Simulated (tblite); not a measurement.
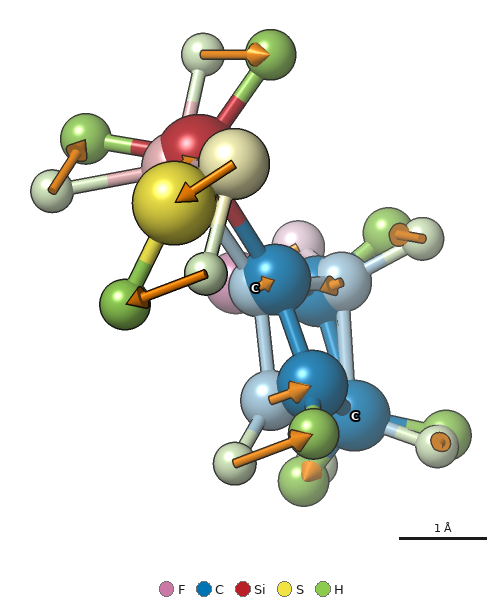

This is a relaxation of C4H7FSSi. The starting structure is drawn faded, the final one solid; orange arrows show the displacements, at their true length. The two geometries are superimposed by the best rigid fit.

The picture is a ball-and-stick view, seen from a free direction.

Level of theory: GFN2-xTB geometry optimisation, gas phase (tblite). 

Question: What did the optimiser do to the structure, and how much energy did it gain?

Answer: The largest moves after the best rigid fit, 1.08 Å, are those of H atoms. Largest moves by element: H 1.08 Å, S 0.83 Å, F 0.83 Å, C 0.56 Å, Si 0.27 Å. Among the contacts that change: H–Si 1.487 → 1.459 Å, C–F 1.347 → 1.372 Å, C–H 1.096 → 1.075 Å, H–S 1.343 → 1.324 Å. Among the angles between lasting bonds that change: S–Si–H 109.2° → 103.9°, F–C–H 110.8° → 106.7°, H–Si–H 110.4° → 113.9°. Among other motions, torsion angles change about C–Si by about 60°. Over 132 geometry steps the energy falls by 0.124 eV.

Timing: the GFN2-xTB geometry optimisation behind this (14 atoms in its input) took 1.5 s of wall time on one thread of Arm Neoverse N1, with a peak memory of 0.18 GiB. The host was shared with other jobs, which can slow a run.
